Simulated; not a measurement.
# TlI: one candidate structure

Aim: relax TlI from this start, CuAu (L1_0) type (P4/mmm, No. 123), and see where it ends.

Computed with an electronic-structure code (DFT r2SCAN, scalar-relativistic, plane waves, PAW, unless a step's input says otherwise).

## (1) The starting structure

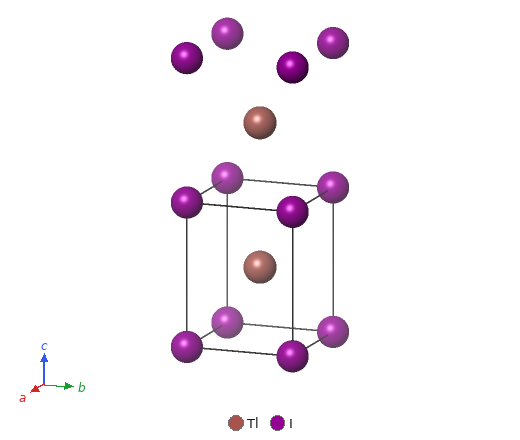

The starting structure, seen slightly off an axis (thallium brown, iodine purple). 1×1×2 cells are drawn. Atoms on the faces are drawn again on the opposite ones.

Structure file:

```xyz
2
Lattice="4.0859 0.0000 0.0000 0.0000 4.0859 0.0000 0.0000 0.0000 5.3555" Properties=species:S:1:pos:R:3 pbc="T T T"
Tl    2.0430    2.0430    2.6777
I     0.0000    0.0000    0.0000
```

## (2) A first look at the start

File input.yaml:

```yaml
crystal:
  lattice:
    - [4.0859080759, 0.0, 0.0]
    - [0.0, 4.0859080759, 0.0]
    - [0.0, 0.0, 5.3554580852]
  atoms:
    - { symbol: Tl, position: [0.5, 0.5, 0.5] }
    - { symbol: I, position: [0.0, 0.0, 0.0] }
basis:
  ecutwfc: 500
kpoints:
  mp_grid: { grid: [4, 4, 4] }
hamiltonian:
  xc: r2scan
scf:
  occupations: { method: gaussian, width: 0.1 }
  lower_state_search: "off"
output:
  forces: true
  stress: true
  eigenvalues: true
```

On the command line:

```sh
$ dft run input.yaml --threads 1 --pin off --max-ram 2560MiB --backend cpu --events-out ev --progress --plain --runs-dir out
```

The log of the run, shortened:

```text
[...]
SCF converged after 6 iterations
Free energy (F): -18987.676072 eV
[...]
E sigma→0 (E₀):  -18987.676072 eV
Fermi energy:    4.878547 eV
[...]
--- Forces (eV/Å), atoms counted from 1 ---
  atom   1  Tl     0.00000000     0.00000000     0.00000000
  atom   2  I     -0.00000000     0.00000000     0.00000000
[...]
--- Stress (GPa, compression-positive) ---
        0.136092       0.000000       0.000000
        0.000000       0.136092       0.000000
        0.000000       0.000000      -6.024864
  P = ⅓ Tr σ = -1.9176 GPa (-19.176 kbar)
--- Band table (eV; the first three rows and the last of 18) ---
  k-point 0: bands = ["-40.1918", "-40.1732", "-40.1732", "-40.1164", "-40.1157", "-7.4726", "-7.2982", "-7.1607", "-7.1606", "-7.1174", "-7.1174", "-1.1881", "2.3028", "4.0344", "4.0344", "9.3005", "10.1110", "10.1110", "10.2382"]
[...]
```

Run time: 8.5 s. Hardware: 1 thread of Arm Neoverse V1, shared host; peak memory 0.48 GiB.

The probe gives pressure -1.9 GPa, largest force 0.00 eV/Å, gap on this mesh 0.82 eV. By this gap the next run takes a mesh of 8×8×6 and a smearing of 0.02 eV.

## (3) The relaxation

Edit input.yaml of step 2 so:

```diff
@@ -11,3 +11,3 @@
 kpoints:
-  mp_grid: { grid: [4, 4, 4] }
+  mp_grid: { grid: [8, 8, 6] }
 hamiltonian:
@@ -15,4 +15,3 @@
 scf:
-  occupations: { method: gaussian, width: 0.1 }
-  lower_state_search: "off"
+  occupations: { method: gaussian, width: 0.02 }
 output:
@@ -21 +20,6 @@
   eigenvalues: true
+relax:
+  adjacent_minimum: "off"
+  f_tol: 0.01
+  max_steps: 80
+  cell: { stress_tol: 0.05 }
```

On the command line:

```sh
$ dft run input.yaml --threads 1 --pin off --max-ram 2560MiB --backend cpu --events-out ev --progress --plain --runs-dir out
```

The log of the run:

```text
Warning: RAYON_NUM_THREADS=1 ignored (pool sized by the plan → 1); use --threads N
Engine: dft, aarch64-unknown-linux-gnu
Pseudopotentials: kind: paw
Pseudopotential: Tl, paw, valence charge 13, recommended cutoff 500 eV (meta_gga), Tl.paw
Pseudopotential: I, paw, valence charge 17, recommended cutoff 500 eV (meta_gga), I.paw
Functional definition: r2SCAN
  parameter k0 = 0.174
  parameter k1 = 0.065
  parameter a1 = 4.9479
  exchange = r2scan_x(k0 = k0, k1 = k1, a1 = a1)
  correlation = r2scan_c
Crystal: 2 atoms, lattice volume = 89.407 Å³
Basis set: ecut = 500 eV, 2323 PW (Γ), exchange–correlation on 120×120×160 points (64 copies of the dense FFT grid, shifted against one another)
Bands: 19, of which v1, the nominal top of the filled ones, is band 15 counted from 1 (14 counted from 0)
Symmetry: 16 space group operations
Space group: P4/mmm (ITA 123), of the structure as read, at distance tolerance 4.5e-5 Å
k-points: 60 of 384
Non-local potential: Tl, projectors of the file, l = 0: 2, l = 1: 2, l = 2: 2, l = 3: 1
Non-local potential: I, projectors of the file, l = 0: 2, l = 1: 2, l = 2: 2, l = 3: 2
PAW form: soft (Blöchl's): semilocal exchange-correlation on the pseudo side does not see the compensation charge
PAW frozen core: Tl, regenerated for the run's functional (the file was generated under x = pbe(κ = 0.804, μ = 0.2195149727645171), c = pbe(β = 0.06672455060314922))
PAW frozen core: I, regenerated for the run's functional (the file was generated under x = pbe(κ = 0.804, μ = 0.2195149727645171), c = pbe(β = 0.06672455060314922))
PAW one-centre angular grid: Tl, 590 points (default); XC on 160 Gauss nodes
PAW one-centre angular grid: I, 590 points (default); XC on 160 Gauss nodes
Initial density: superposition of atomic densities (neutral atoms: chi_scale 0, normalization atom), corrected by the library's trained network
Initial wavefunctions: pseudopotential atomic-orbital guess
Functional: x = r2scan, c = r2scan; τ floored in thin density (d = 2e-4 eV/Å³)
SCF iter   1: F=—  HF=-18987.702550 eV  |F-HF|=—  |Δ(HF+E_count)|=         —  Δρ=5.46e-3  dr2=2.93e-2  dr2_τ=2.82e-3  ethr=1.77e-3  ⟨swp⟩=6.7  Hψ=6083  notcnv=0
preconditioner: auto → Resta (q_TF=auto, 2.274 Å⁻¹)  ε∞=2.9  [insulator: Δε(μ)=0.959 eV  Ē_g=12.587 eV  σ=0.020 eV  W_gap=1.00  n_scr=18 (ndim 8)  ℏωp=17.6 eV  f_vac=0.025  D(μ)=0.00/eV (n_scr^D=0)  ε∞_Penn≈2.9]
SCF iter   2: F=—  HF=-18987.692249 eV  |F-HF|=—  |Δ(HF+E_count)|=   1.03e-2  Δρ=2.03e-3  dr2=5.43e-3  dr2_τ=3.55e-4  ethr=9.76e-5  ⟨swp⟩=2.4  Hψ=2441  notcnv=0
SCF iter   3: F=—  HF=-18987.691029 eV  |F-HF|=—  |Δ(HF+E_count)|=   1.22e-3  Δρ=4.57e-4  dr2=3.58e-4  dr2_τ=1.57e-5  ethr=1.81e-5  ⟨swp⟩=2.1  Hψ=1947  notcnv=0
SCF iter   4: F=—  HF=-18987.691112 eV  |F-HF|=—  |Δ(HF+E_count)|=   8.35e-5  Δρ=1.51e-4  dr2=2.75e-5  dr2_τ=6.70e-7  ethr=1.19e-6  ⟨swp⟩=2.0  Hψ=1703  notcnv=0
SCF iter   5: F=—  HF=-18987.691116 eV  |F-HF|=—  |Δ(HF+E_count)|=   4.21e-6  Δρ=3.71e-5  dr2=1.49e-6  dr2_τ=1.16e-7  ethr=9.18e-8  ⟨swp⟩=2.0  Hψ=2040  notcnv=0
SCF iter   6: F=-18987.691118 eV  HF=-18987.691118 eV  |F-HF|=7.57e-8  |Δ(HF+E_count)|=   1.13e-6  Δρ=8.59e-6  dr2=5.79e-8  dr2_τ=2.74e-9  ethr=3.33e-10  ⟨swp⟩=5.4  Hψ=6330  notcnv=0
SCF 1 converged in 6 iterations: F = -18987.691118 eV  dr2 = 5.79e-8
relax step   1: F+E_penalty+E_count = -18987.69111768 eV  Δ(F+E_penalty+E_count) = +0.000e0 eV  max|allowed force component| = 9.861e-30 eV/Å  Δτ_max = 0.0000 Å  P = -2.020 GPa  Ω = 89.407 Å³  (6 SCF iters, dr2 threshold 1.00e-7 eV, accepted)
Crystal: 2 atoms, lattice volume = 85.910 Å³
Basis set: ecut = 500 eV, 2187 PW (Γ), exchange–correlation on 120×120×160 points (64 copies of the dense FFT grid, shifted against one another)
Initial density: handed on by an earlier stage of this run
Initial wavefunctions: those handed on with the density
iter 1 solved again at ethr=3.22e-5 eV; its pass at ethr=3.10e-3 eV (dr2=9.67e-3 eV) is discarded
SCF iter   1: F=—  HF=-18987.788449 eV  |F-HF|=—  |Δ(HF+E_count)|=         —  Δρ=1.80e-3  dr2=9.21e-3  dr2_τ=3.47e-2  ethr=3.22e-5  ⟨swp⟩=2.0  Hψ=8038  notcnv=0
preconditioner: auto → Resta (q_TF=auto, 2.289 Å⁻¹)  ε∞=3.0  [insulator: Δε(μ)=1.164 eV  Ē_g=12.630 eV  σ=0.020 eV  W_gap=1.00  n_scr=18 (ndim 8)  ℏωp=17.9 eV  f_vac=0.017  D(μ)=0.00/eV (n_scr^D=0)  ε∞_Penn≈3.0]
SCF iter   2: F=—  HF=-18987.842346 eV  |F-HF|=—  |Δ(HF+E_count)|=   5.39e-2  Δρ=7.88e-4  dr2=1.39e-3  dr2_τ=3.29e-5  ethr=3.07e-5  ⟨swp⟩=3.1  Hψ=2223  notcnv=0
SCF iter   3: F=—  HF=-18987.842004 eV  |F-HF|=—  |Δ(HF+E_count)|=   3.42e-4  Δρ=2.65e-4  dr2=1.18e-4  dr2_τ=3.32e-6  ethr=4.65e-6  ⟨swp⟩=2.0  Hψ=1665  notcnv=0
SCF iter   4: F=—  HF=-18987.842028 eV  |F-HF|=—  |Δ(HF+E_count)|=   2.44e-5  Δρ=7.17e-5  dr2=6.97e-6  dr2_τ=3.54e-7  ethr=3.93e-7  ⟨swp⟩=2.0  Hψ=1766  notcnv=0
SCF iter   5: F=—  HF=-18987.842030 eV  |F-HF|=—  |Δ(HF+E_count)|=   1.80e-6  Δρ=2.14e-5  dr2=5.69e-7  dr2_τ=4.26e-8  ethr=2.32e-8  ⟨swp⟩=2.0  Hψ=1744  notcnv=0
SCF iter   6: F=-18987.842030 eV  HF=-18987.842030 eV  |F-HF|=1.03e-8  |Δ(HF+E_count)|=   1.90e-8  Δρ=6.22e-6  dr2=4.88e-8  dr2_τ=3.31e-9  ethr=6.67e-10  ⟨swp⟩=6.9  Hψ=5204  notcnv=0
SCF 2 converged in 6 iterations: F = -18987.842030 eV  dr2 = 4.88e-8
relax step   2: F+E_penalty+E_count = -18987.84203033 eV  Δ(F+E_penalty+E_count) = -1.509e-1 eV  max|allowed force component| = 9.516e-30 eV/Å  Δτ_max = 0.0000 Å  P = -1.683 GPa  Ω = 85.910 Å³  energy of the carried Pulay correction = +2.491e-4 eV  (6 SCF iters, dr2 threshold 2.00e-7 eV, accepted)
Crystal: 2 atoms, lattice volume = 81.741 Å³
Basis set: ecut = 500 eV, 2089 PW (Γ), exchange–correlation on 120×120×160 points (64 copies of the dense FFT grid, shifted against one another)
iter 1 solved again at ethr=4.37e-5 eV; its pass at ethr=3.10e-3 eV (dr2=1.31e-2 eV) is discarded
SCF iter   1: F=—  HF=-18987.898392 eV  |F-HF|=—  |Δ(HF+E_count)|=         —  Δρ=2.13e-3  dr2=1.25e-2  dr2_τ=4.17e-2  ethr=4.37e-5  ⟨swp⟩=2.0  Hψ=8182  notcnv=0
preconditioner: auto → Resta (q_TF=auto, 2.309 Å⁻¹)  ε∞=3.1  [insulator: Δε(μ)=1.531 eV  Ē_g=12.749 eV  σ=0.020 eV  W_gap=1.00  n_scr=18 (ndim 8)  ℏωp=18.4 eV  f_vac=0.005  D(μ)=0.00/eV (n_scr^D=0)  ε∞_Penn≈3.1]
SCF iter   2: F=—  HF=-18987.960967 eV  |F-HF|=—  |Δ(HF+E_count)|=   6.26e-2  Δρ=9.01e-4  dr2=1.83e-3  dr2_τ=4.09e-5  ethr=4.17e-5  ⟨swp⟩=3.1  Hψ=2224  notcnv=0
SCF iter   3: F=—  HF=-18987.960465 eV  |F-HF|=—  |Δ(HF+E_count)|=   5.02e-4  Δρ=3.02e-4  dr2=1.43e-4  dr2_τ=3.42e-6  ethr=6.10e-6  ⟨swp⟩=2.1  Hψ=1943  notcnv=0
SCF iter   4: F=—  HF=-18987.960487 eV  |F-HF|=—  |Δ(HF+E_count)|=   2.21e-5  Δρ=7.98e-5  dr2=7.37e-6  dr2_τ=3.23e-7  ethr=4.77e-7  ⟨swp⟩=2.0  Hψ=1770  notcnv=0
SCF iter   5: F=—  HF=-18987.960489 eV  |F-HF|=—  |Δ(HF+E_count)|=   2.41e-6  Δρ=2.31e-5  dr2=6.09e-7  dr2_τ=3.84e-8  ethr=2.46e-8  ⟨swp⟩=2.0  Hψ=1749  notcnv=0
SCF iter   6: F=-18987.960489 eV  HF=-18987.960489 eV  |F-HF|=1.84e-8  |Δ(HF+E_count)|=   1.92e-8  Δρ=6.76e-6  dr2=4.84e-8  dr2_τ=4.68e-9  ethr=6.67e-10  ⟨swp⟩=7.0  Hψ=5254  notcnv=0
SCF 3 converged in 6 iterations: F = -18987.960489 eV  dr2 = 4.84e-8
relax step   3: F+E_penalty+E_count = -18987.96048938 eV  Δ(F+E_penalty+E_count) = -1.185e-1 eV  max|allowed force component| = 3.106e-30 eV/Å  Δτ_max = 0.0000 Å  P = -1.094 GPa  Ω = 81.741 Å³  energy of the carried Pulay correction = +5.642e-4 eV  (6 SCF iters, dr2 threshold 2.00e-7 eV, accepted)
[... 11 lines left out ...]
relax step   4: F+E_penalty+E_count = -18988.03949939 eV  Δ(F+E_penalty+E_count) = -7.901e-2 eV  max|allowed force component| = 7.652e-29 eV/Å  Δτ_max = 0.0000 Å  P = -0.346 GPa  Ω = 77.950 Å³  energy of the carried Pulay correction = +8.637e-4 eV  (6 SCF iters, dr2 threshold 2.00e-7 eV, accepted)
[... 11 lines left out ...]
relax step   5: F+E_penalty+E_count = -18988.07744222 eV  Δ(F+E_penalty+E_count) = -3.794e-2 eV  max|allowed force component| = 9.762e-30 eV/Å  Δτ_max = 0.0000 Å  P = +0.200 GPa  Ω = 75.756 Å³  energy of the carried Pulay correction = +1.037e-3 eV  (6 SCF iters, dr2 threshold 2.00e-7 eV, accepted)
[... 10 lines left out ...]
relax step   6: F+E_penalty+E_count = -18988.08055878 eV  Δ(F+E_penalty+E_count) = -3.117e-3 eV  max|allowed force component| = 9.861e-32 eV/Å  Δτ_max = 0.0000 Å  P = +0.053 GPa  Ω = 76.286 Å³  energy of the carried Pulay correction = +9.857e-4 eV  (5 SCF iters, dr2 threshold 2.00e-7 eV, accepted)
[... 9 lines left out ...]
relax step   7: F+E_penalty+E_count = -18988.08057790 eV  Δ(F+E_penalty+E_count) = -1.913e-5 eV  max|allowed force component| = 1.593e-29 eV/Å  Δτ_max = 0.0000 Å  P = -0.002 GPa  Ω = 76.495 Å³  energy of the carried Pulay correction = +9.679e-4 eV  (5 SCF iters, dr2 threshold 1.19e-8 eV, accepted)
Basis set: ecut = 500 eV, 1935 PW (Γ), exchange–correlation on 128×128×128 points (64 copies of the dense FFT grid, shifted against one another)
Initial wavefunctions: pseudopotential atomic-orbital guess (no wavefunctions were taken with the density)
iter 1 solved again at ethr=1.35e-7 eV; its pass at ethr=3.10e-3 eV (dr2=4.04e-5 eV) is discarded
SCF iter   1: F=—  HF=-18988.080082 eV  |F-HF|=—  |Δ(HF+E_count)|=         —  Δρ=1.67e-4  dr2=1.06e-6  dr2_τ=4.62e-6  ethr=1.35e-7  ⟨swp⟩=3.2  Hψ=9399  notcnv=0
preconditioner: auto → Resta (q_TF=auto, 2.334 Å⁻¹)  ε∞=3.2  [insulator: Δε(μ)=2.121 eV  Ē_g=12.850 eV  σ=0.020 eV  W_gap=1.00  n_scr=18 (ndim 8)  ℏωp=19.0 eV  f_vac=0.000  D(μ)=0.00/eV (n_scr^D=0)  ε∞_Penn≈3.2]
SCF iter   2: F=—  HF=-18988.080233 eV  |F-HF|=—  |Δ(HF+E_count)|=   1.50e-4  Δρ=8.57e-5  dr2=2.80e-7  dr2_τ=1.25e-6  ethr=3.52e-9  ⟨swp⟩=2.0  Hψ=1748  notcnv=0
SCF iter   3: F=—  HF=-18988.080267 eV  |F-HF|=—  |Δ(HF+E_count)|=   3.39e-5  Δρ=1.51e-6  dr2=6.02e-10  dr2_τ=4.85e-10  ethr=9.35e-10  ⟨swp⟩=2.0  Hψ=1740  notcnv=0
SCF iter   4: F=—  HF=-18988.080267 eV  |F-HF|=—  |Δ(HF+E_count)|=   5.38e-9  Δρ=5.48e-7  dr2=8.79e-11  dr2_τ=3.85e-11  ethr=1.00e-12  ⟨swp⟩=8.1  Hψ=6852  notcnv=0
SCF iter   5: F=-18988.080267 eV  HF=-18988.080267 eV  |F-HF|=3.64e-12  |Δ(HF+E_count)|=  7.39e-10  Δρ=5.82e-8  dr2=3.02e-12  dr2_τ=5.99e-13  ethr=1.00e-12  ⟨swp⟩=6.0  Hψ=4983  notcnv=0
SCF 8 converged in 5 iterations: F = -18988.080267 eV  dr2 = 3.02e-12
relax step   8: F+E_penalty+E_count = -18988.08026656 eV  Δ(F+E_penalty+E_count) = +3.113e-4 eV  max|allowed force component| = 2.564e-29 eV/Å  Δτ_max = 0.0000 Å  P = -0.001 GPa  Ω = 76.495 Å³  stress off target by 9.43e-3 GPa  SCF on the basis re-selected at this cell (its energy is not comparable with the rows above)  (5 SCF iters)
basis re-selected at this cell: Δ(F+E_penalty+E_count) = +3.113e-4 eV, ΔP = +0.001 GPa vs the last step (what re-selecting the basis moved, of the pressure what is left beyond the Pulay correction that the steps carried, after the strain that the cell walked since its last selection, with what the two solves' SCF thresholds leave and, on support functions, any second-order correction that the steps lacked; it is no measure of the basis error at this ecutwfc). The dense FFT grid was sized anew with the basis: this SCF ran on 32×32×32 points, the steps before it on 30×30×40, so part of this shift can come from that change (see relax.cell in the input reference). This SCF's stress stands 9.43e-3 GPa from its target on what of the cell is left free (relax.cell.stress_tol is 5.00e-2 GPa) and its largest allowed force component is 2.56e-29 eV/Å (relax.f_tol is 1.00e-2 eV/Å): within both
SCF converged after 5 iterations
Free energy (F): -18988.080267 eV
Harris-Foulkes:  -18988.080267 eV  (|F-HF|=3.64e-12)
Internal energy: -18988.080267 eV  (E = F + TS)
E sigma→0 (E₀):  -18988.080267 eV
Fermi energy:    6.532912 eV
--- Per-component energies (eV) ---
  E_band       = -424.560212
  E_kinetic    = 520.486722
  E_local      = -2934.926766  (includes V_loc(G=0)·N_el)
  E_nonlocal   = 227.463562
  E_hartree    = 1371.005095
  E_xc         = -340.015414
  E_vxc        = -296.651804  (∫ρ·V_xc dr)
  E_paw        = -15028.012231  (= ΣΔE_a)
  E_vpaw       = -703.201048  (= ΣTr[D̂ρ^β])
  E_aug_tail   = -0.000004  (compensation charges beyond the density's cutoff)
  E_vtau       = 20.258922  (kinetic-family band-sum trace: ∫τ·v_τ [+ j·A + Jᵃ·Aᵃ] dr)
  E_ewald      = -2805.194045
  E_core_change = 1.112814  (= ΣΔE_core)
  E_smearing   = -0.000000  (= −TS)
  E_closure    = -0.000000  (closes the sum)
  Σ components = -18988.080267   (vs F -18988.080267, Δ=0.00e0)
--- Forces (eV/Å), atoms counted from 1 ---
  atom   1  Tl     0.00000000     0.00000000     0.00000000
  atom   2  I     -0.00000000    -0.00000000     0.00000000
  max |Σ_I F_I| component: 4.97e-29 eV/Å
--- Stress (GPa, compression-positive) ---
        0.003703       0.000000       0.000000
        0.000000       0.003703       0.000000
        0.000000       0.000000      -0.009428
  P = ⅓ Tr σ = -0.0007 GPa (-0.007 kbar)
--- Band table (eV; the first three rows and the last of 60) ---
  k-point 0: bands = ["-38.9421", "-38.9421", "-38.9421", "-38.9412", "-38.9411", "-6.4381", "-5.1545", "-5.1539", "-5.0530", "-5.0529", "-5.0529", "1.1220", "4.5924", "4.5992", "4.5992", "11.8605", "11.8657", "12.3427", "12.3475"]
  k-point 1: bands = ["-38.9422", "-38.9422", "-38.9421", "-38.9411", "-38.9410", "-6.3606", "-5.1532", "-5.1349", "-5.0614", "-5.0614", "-5.0523", "0.8462", "4.6740", "4.7236", "4.7236", "10.6558", "11.9055", "11.9055", "12.0322"]
  k-point 2: bands = ["-38.9422", "-38.9422", "-38.9421", "-38.9411", "-38.9407", "-6.1931", "-5.1507", "-5.0974", "-5.0782", "-5.0782", "-5.0509", "0.2956", "5.0013", "5.0013", "5.0540", "8.8244", "11.0657", "11.0657", "12.4823"]
  k-point 59: bands = ["-38.9424", "-38.9424", "-38.9423", "-38.9402", "-38.9401", "-5.6736", "-5.1265", "-5.1262", "-5.1262", "-5.0252", "-5.0252", "2.0804", "3.8056", "3.8056", "3.8083", "7.5933", "7.5933", "7.5973", "18.9600"]
--- Relaxed structure (7 steps of the walk, 7 accepted, 1 SCFs on fresh bases) ---
  F+E_penalty+E_count = -18988.08026656 eV   max|allowed force component| = 2.564e-29 eV/Å   (the final SCF, on the basis selected at the relaxed cell)
  cell:  # Å, volume = 76.4952 Å³
    - [4.243891065429709, -1.7598317199049592e-34, 0.0]
    - [-1.7598317199049592e-34, 4.243891065429709, 0.0]
    - [0.0, 0.0, 4.247230615541465]
  atoms:
    - { symbol: Tl, position: [0.5, 0.5, 0.5] }
    - { symbol: I, position: [-1.0819624603518994e-34, 5.776910817875489e-36, 0.0] }
```

Wall time 2 min (1 thread of Arm Neoverse V1, shared host); peak memory 0.57 GiB.

Step by step:

| step | energy from step 1 (eV/cell) | largest force component (eV/Å) | pressure (GPa) | volume (Å³) |
| --- | --- | --- | --- | --- |
| 1 | 0.0000 | 0.0000 | -2.02 | 89.41 |
| 2 | -0.1509 | 0.0000 | -1.68 | 85.91 |
| 3 | -0.2694 | 0.0000 | -1.09 | 81.74 |
| 4 | -0.3484 | 0.0000 | -0.35 | 77.95 |
| 5 | -0.3863 | 0.0000 | 0.20 | 75.76 |
| 6 | -0.3894 | 0.0000 | 0.05 | 76.29 |
| 7 | -0.3895 | 0.0000 | 0.00 | 76.50 |
| 8 | -0.3891 | 0.0000 | 0.00 | 76.50 |

Step 1 is the start. Step 8 repeats the geometry before it on a plane-wave basis chosen anew for that cell, so its energy need not be comparable with the rows above.

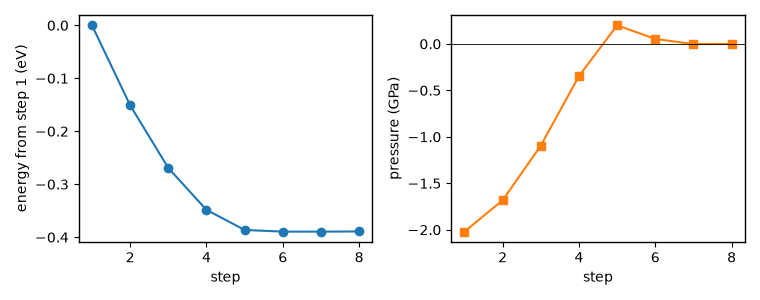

Energy and pressure along the relaxation.

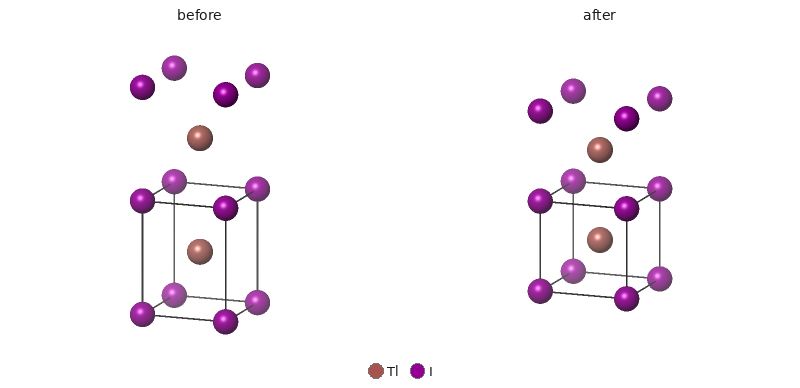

Before and after, at one scale.

|  | before | after | change |
| --- | --- | --- | --- |
| a (Å) | 4.086 | 4.244 | +3.9 % |
| b (Å) | 4.086 | 4.244 | +3.9 % |
| c (Å) | 5.355 | 4.247 | -20.7 % |
| volume (Å³/atom) | 44.70 | 38.25 | -14.4 % |
| shortest distance (Å) | 3.939 | 3.676 | -6.7 % |
| space group (0.01 Å) | P4/mmm | Pm-3m | changed |

The run keeps the 16 symmetry operations of the start, so it could not have lowered the symmetry.

## (4) A further run, with the input changed

File input.yaml:

```yaml
crystal:
  lattice:
    - [4.2438910654, 0.0, 0.0]
    - [0.0, 4.2438910654, 0.0]
    - [0.0, 0.0, 4.2472306155]
  atoms:
    - { symbol: Tl, position: [0.5, 0.5, 0.5] }
    - { symbol: I, position: [0.0, 0.0, 0.0] }
basis:
  ecutwfc: 500
  ecutrho_ratio: 0
kpoints:
  mp_grid: { grid: [8, 8, 6] }
hamiltonian:
  xc: r2scan
scf:
  occupations: { method: gaussian, width: 0.02 }
  max_iter: 100
output:
  forces: true
  eigenvalues: true
  stress: true
```

On the command line:

```sh
$ dft run input.yaml --threads 1 --pin off --max-ram 2560MiB --backend cpu --events-out ev --progress --plain --runs-dir out
```

The log of the run:

```text
Error: invalid value for `basis.ecutrho_ratio`: must be in [1, 1024]; got 0
```

It took 0.27 s on 1 thread of Arm Neoverse V1, shared host; peak memory 0.08 GiB.

## (5) Diagnosis

The run ended at the input check. It says: «invalid value for `basis.ecutrho_ratio`: must be in [1, 1024]; got 0»

Look at the input: basis.ecutrho_ratio is 0. The program checks this value's range before starting, and it fails the check.

What to do: delete basis.ecutrho_ratio (the default then holds).

(Part 1 of 3 ends here.)
